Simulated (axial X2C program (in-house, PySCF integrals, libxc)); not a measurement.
**Relativistic diatomic calculation for AgF**

- system: AgF. The reference is closed-shell AgF; the roots are vertical excitation energies. The distance is the PBE0 minimum at charge 0.
- method: EOM-EE-CCSD, two-component X2C with atomic mean-field Coulomb and Gaunt terms, Ag dyall-acv3z, F dyall-av3z (cores contracted) (axial X2C program (in-house, PySCF integrals, libxc))

Input file:
```
{"zs": [47, 9], "q": 0, "bas": ["dyall-acv3z", "dyall-av3z"], "r0": 1.92, "eom": "ee", "thr": -2.0, "nmax": 88}
```

The line is the task of a batch: nuclear charges, charge, bases, a first guess of the distance and further settings. This report covers the levels named above. The log is that of the reference distance 1.99 Å.

The run was one of a batch that the task file lists, launched with:
```bash
python <driver script> task.json out
```

Output:
```
two-component X2C + atomic mean field  HF
basis functions 213  fitting functions 974  grid points 5079
iter        total energy     max residual
   1      -5410.194445537     4.89e-01
   2      -5410.225621407     1.04e-02
   3      -5410.227014758     2.95e-02
   4      -5410.227584475     5.62e-03
   5      -5410.227667061     1.08e-03
   6      -5410.227685265     1.06e-03
   7      -5410.227686593     2.10e-04
   8      -5410.227686849     1.11e-04
   9      -5410.227686892     5.39e-05
  10      -5410.227686900     8.47e-06
  11      -5410.227686900     3.90e-06
  12      -5410.227686901     8.33e-07
converged
one-electron -7689.17232966  Coulomb 2327.59160785  exact exchange -158.29694521  xc functional 0.00000000  nuclear repulsion 112.48339710  atomic mean-field constant -2.83341697
correlated 18  virtual 294  natural virtual 84  E(MP2) -0.692252623  MP2 remainder -0.139172197
iter   CCSD correlation   residual
   1     -0.513489761   1.39e-01
   2     -0.523242059   6.98e-02
   3     -0.526252589   2.67e-02
   4     -0.526903344   1.53e-02
   5     -0.526907185   7.13e-03
   6     -0.526926982   4.09e-03
   7     -0.526946220   1.84e-03
   8     -0.526929440   8.62e-04
   9     -0.526953571   4.05e-04
  10     -0.526953105   1.84e-04
  11     -0.526954035   7.28e-05
  12     -0.526954293   3.98e-05
  13     -0.526954183   1.98e-05
  14     -0.526954195   1.16e-05
(T) -0.008806945111002377  T1 0.0328  D1 0.0872  max T2 0.037
EOM-EE-CCSD roots
2*Omega      energy/Eh   energy/eV  one-particle weight
    0       0.12812760      3.4865      0.956
    0       0.14909781      4.0572      0.946
    0       0.15479118      4.2121      0.941
    0       0.15759680      4.2884      0.940
    0       0.23002039      6.2592      0.946
    2       0.12828405      3.4908      0.955
    2       0.15146020      4.1214      0.942
    2       0.16252837      4.4226      0.934
    2       0.21234328      5.7782      0.961
    4       0.14931594      4.0631      0.944
    4       0.20185018      5.4926      0.964
    4       0.21844677      5.9442      0.955
    6       0.19785622      5.3839      0.965
```

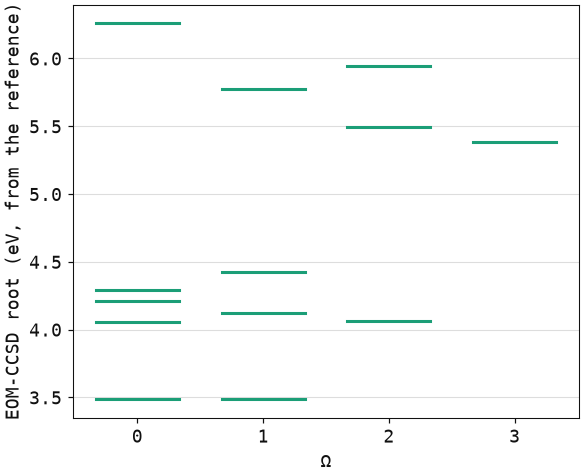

**Figure 1.** EOM-CCSD roots by Ω at 1.99 Å. The lowest has Ω = 0 and lies at 3.487 eV, with one-particle weight 0.96.

Key numbers:

- outcome: converged
- HF energy of the reference AgF: −5410.22769 hartree
- MP2 energy of the reference AgF: −5410.91994 hartree
- CCSD energy of the reference AgF (with the MP2 share of the virtual spinors left out of the coupled-cluster step): −5410.89381 hartree
- CCSD(T) energy of the reference AgF: −5410.90262 hartree
- T1 diagnostic (spinor form; for a closed shell √2 times the usual value): 0.033
- hardware: 1 thread of Arm Neoverse V2, 24 GiB of memory available, shared host
- wall time: 68 s
- peak memory: 1.1 GiB
